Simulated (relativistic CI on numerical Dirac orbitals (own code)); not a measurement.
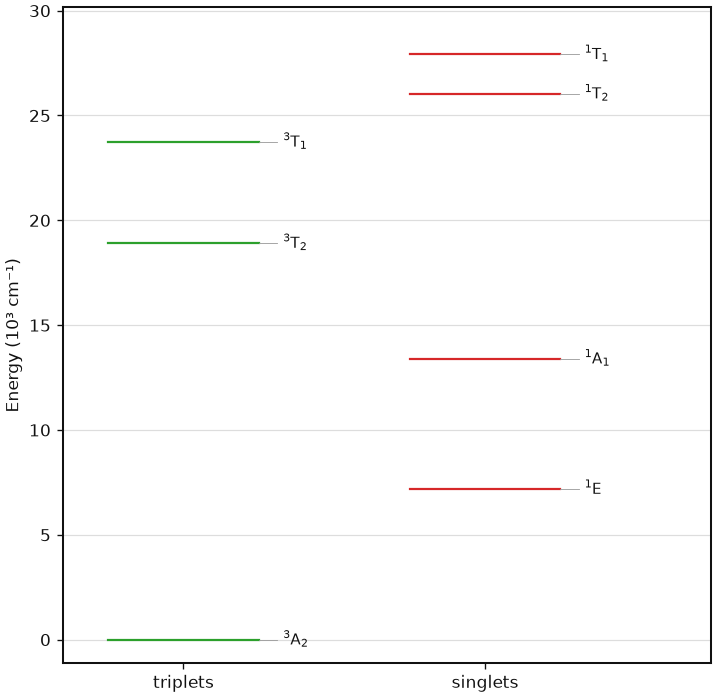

Terms of d⁸ with B = 440 and C = 1,860 cm⁻¹ in a field of Oh symmetry with 10Dq = 18,920 cm⁻¹. Parametric ligand-field model of a d shell (Racah B and C, crystal field, no spin-orbit coupling), computed by exact diagonalisation.

### What absorption bands follow from this ladder?

The ground term is ³A₂, with 2.0 electrons in the e pair. Lowest spin-allowed bands: ³T₂ at 18,900 cm⁻¹ and ³T₁ at 23,700 cm⁻¹. Lowest spin-forbidden terms: ¹E at 7,180 cm⁻¹ and ¹A₁ at 13,400 cm⁻¹.
